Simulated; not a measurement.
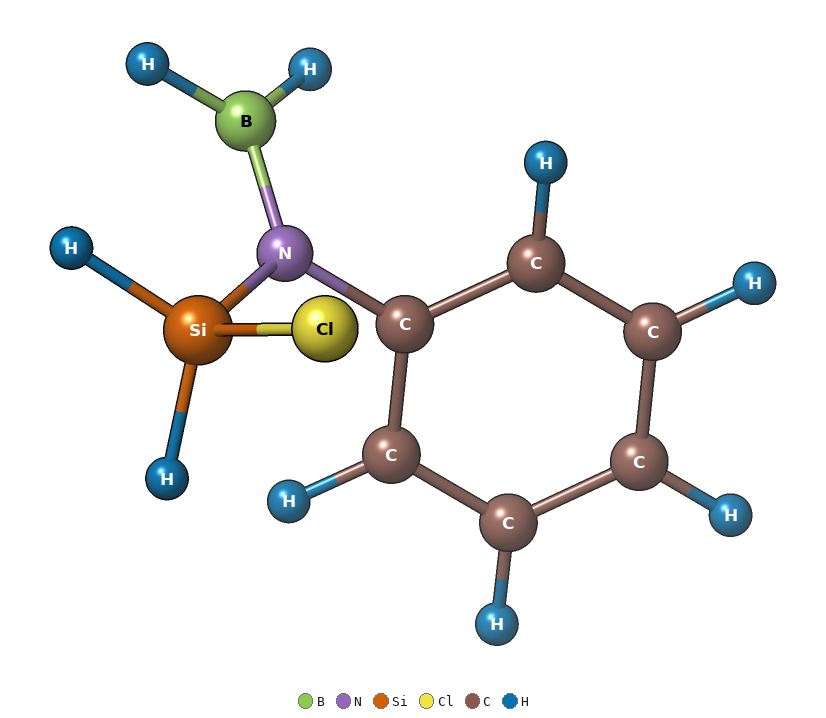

The structure as it stands in the input.

The calculation was set up as follows.

```yaml
crystal:
  periodic: [false, false, false]
  atoms:
    - {symbol: B, position_ang: [2.433597, 0.628004, -0.401773]}
    - {symbol: N, position_ang: [1.088874, 0.477983, -0.784723]}
    - {symbol: Si, position_ang: [0.507903, 1.120246, -2.297917]}
    - {symbol: Cl, position_ang: [-0.689033, 2.749407, -1.946461]}
    - {symbol: C, position_ang: [0.122000, -0.092632, 0.099202]}
    - {symbol: C, position_ang: [-0.135396, 0.507310, 1.325105]}
    - {symbol: C, position_ang: [-1.070420, -0.045091, 2.184985]}
    - {symbol: C, position_ang: [-1.762737, -1.191037, 1.823227]}
    - {symbol: C, position_ang: [-1.510825, -1.785279, 0.596206]}
    - {symbol: C, position_ang: [-0.572042, -1.239802, -0.265165]}
    - {symbol: H, position_ang: [3.189126, 1.161548, -1.159800]}
    - {symbol: H, position_ang: [2.788916, 0.214458, 0.661718]}
    - {symbol: H, position_ang: [-0.333988, 0.124441, -2.994195]}
    - {symbol: H, position_ang: [1.668761, 1.542232, -3.102654]}
    - {symbol: H, position_ang: [0.399180, 1.410832, 1.593214]}
    - {symbol: H, position_ang: [-1.263516, 0.428401, 3.140618]}
    - {symbol: H, position_ang: [-2.496750, -1.619330, 2.495414]}
    - {symbol: H, position_ang: [-2.042967, -2.684162, 0.307166]}
    - {symbol: H, position_ang: [-0.362283, -1.712029, -1.217766]}
basis:
  gaussian: {orbitals: def2-SVP}
hamiltonian: {xc: {name: revPBE}, dispersion: d3bjatm}
md: {timestep: 2 fs, n_steps: 50, ensemble: nvt_langevin, temperature: 300, initial_velocities: maxwell_boltzmann, friction: 0.01, seed: 713}
```

It was started with:

```sh
dft run in.yaml --threads 4 --pin off --events-out ev --progress --plain --max-ram 66560MiB --backend cuda --devices 0, --max-vram 37GiB
```

What the program printed (its end):

```
mean field -28918.17545158 eV, -1062.7233464021 hartree, gradient 2.0e-5 eV, S^2 0.000000; 1 other end points of the search recorded, 0 dependent functions left out
the calculation of the forces begins
reference -28918.17550756 eV, -1062.7233484595 hartree; 44, 44 occupied and 149, 149 virtual orbitals, 2187 factors
md step    50: t =   100.00 fs  T =   223.6 K  F+E_penalty+E_count = -28919.67272123 eV  E_kin = 0.549144 eV  (36 SCF iters, 5 dispersion substeps)
Total energy: -28919.67277721 eV, -1062.7783721043 hartree
Atom 0 at     2.458558     0.416263    -0.295726 Å, force    -0.042302     0.384898    -0.151559 eV/Å
Atom 1 at     1.107074     0.364540    -0.727054 Å, force    -1.768226    -0.594779     1.238121 eV/Å
Atom 2 at     0.527785     1.033440    -2.249783 Å, force    -0.064697    -0.660171    -0.894187 eV/Å
Atom 3 at    -0.480834     2.800424    -2.066921 Å, force    -0.477439     0.702252     0.345674 eV/Å
Atom 4 at     0.059742    -0.133581     0.220232 Å, force     0.891231    -0.724532    -0.359113 eV/Å
Atom 5 at    -0.273057     0.552255     1.373610 Å, force     0.564643     2.505152     0.250024 eV/Å
Atom 6 at    -1.178331     0.109485     2.340972 Å, force     0.599827     0.845528     0.022521 eV/Å
Atom 7 at    -1.746773    -1.124572     2.202079 Å, force    -0.040588    -0.678275    -0.502754 eV/Å
Atom 8 at    -1.381891    -1.893737     1.093545 Å, force    -1.002083    -1.201630     0.873483 eV/Å
Atom 9 at    -0.531071    -1.406557     0.137411 Å, force     0.360987     0.833674    -0.394909 eV/Å
Atom 10 at     3.216713     1.079520    -0.974955 Å, force     0.211276    -0.217854    -0.064836 eV/Å
Atom 11 at     2.765309    -0.123082     0.739086 Å, force     0.086043    -0.040179     0.151782 eV/Å
Atom 12 at    -0.424007     0.112986    -3.021971 Å, force     0.357167     0.125747     0.529272 eV/Å
Atom 13 at     1.723686     1.323466    -3.054402 Å, force     0.397859    -0.004917    -0.250234 eV/Å
Atom 14 at     0.122366     1.578764     1.491092 Å, force     0.178608    -0.164727     0.042536 eV/Å
Atom 15 at    -1.369190     0.742527     3.204384 Å, force    -0.215156     0.281055     0.288308 eV/Å
Atom 16 at    -2.481746    -1.468844     2.889827 Å, force    -0.781677    -0.592958     0.987577 eV/Å
Atom 17 at    -1.748937    -2.941880     1.018489 Å, force    -0.045406     0.439354    -0.178031 eV/Å
Atom 18 at    -0.415895    -2.020901    -0.697075 Å, force     0.789933    -1.237637    -1.933674 eV/Å
Dipole moment:    -0.220528    -0.275054     0.130986 e Å
```

Self-consistency was reached.

Time and hardware: the calculation behind this (19 atoms in its input) took 1.9 min of wall time on one NVIDIA H100 GPU, with 4 threads of AMD EPYC 7R13. The host and GPU were shared, so the time is rough. The program was a development build.
